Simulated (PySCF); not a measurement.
The calculation's input:

```
{"job": {"kind": "nmr", "xc": "PBE0", "basis": "pcSseg-1"}, "charge": 0, "multiplicity": 1}
C     -1.852134     0.055049     0.095196
C     -0.380317     0.237215    -0.039091
C      0.532337    -0.800141     0.163958
C      1.863659    -0.458174     0.000288
N      2.220480     0.778846    -0.329216
N      1.321777     1.685069    -0.500925
N      0.061564     1.450219    -0.366817
H     -2.355096     0.995643    -0.107951
H     -2.200669    -0.703100    -0.604446
H     -2.096939    -0.278506     1.102455
H      0.215300    -1.796752     0.430912
H      2.671236    -1.166055     0.129609
```

Launched as:

```sh
OMP_NUM_THREADS=1 python probes_run.py task.json out
```

Geometry: GFN2-xTB.

Method: PySCF, PBE0/pcSseg-1, SCF density, gas phase, non-relativistic.

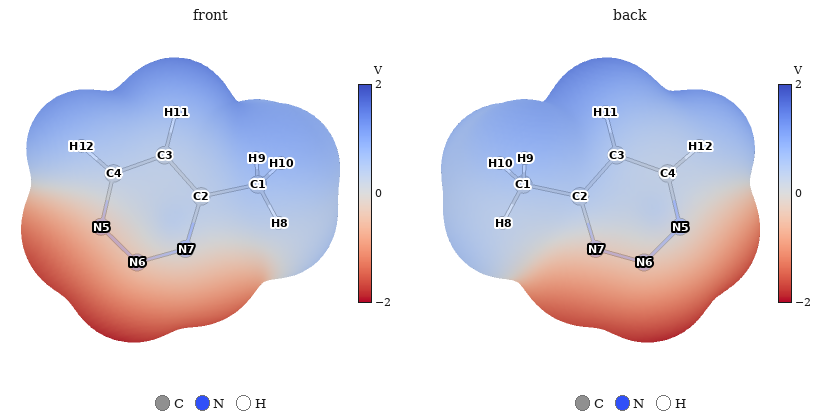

C4H5N3 (SMILES Cc1ccnnn1). The molecular electrostatic potential painted on the density surface at 0.001 e/bohr³, seen from the front and from behind; red is negative and blue positive.

Q: Describe the electrostatic potential map.

A: The most negative region (about −1.9 V) lies over N6, the most positive (about +1.4 V) over H11. N6 is a likely acceptor of a hydrogen bond.

Q: What dipole moment does the calculation give?

A: Its dipole moment is 5.34 D.

Cost: the PBE0/pcSseg-1 NMR shielding run behind this (12 atoms in its input) took 16 s of wall time on one thread of Arm Neoverse V1, with a peak memory of 0.69 GiB. The host was shared with other jobs.
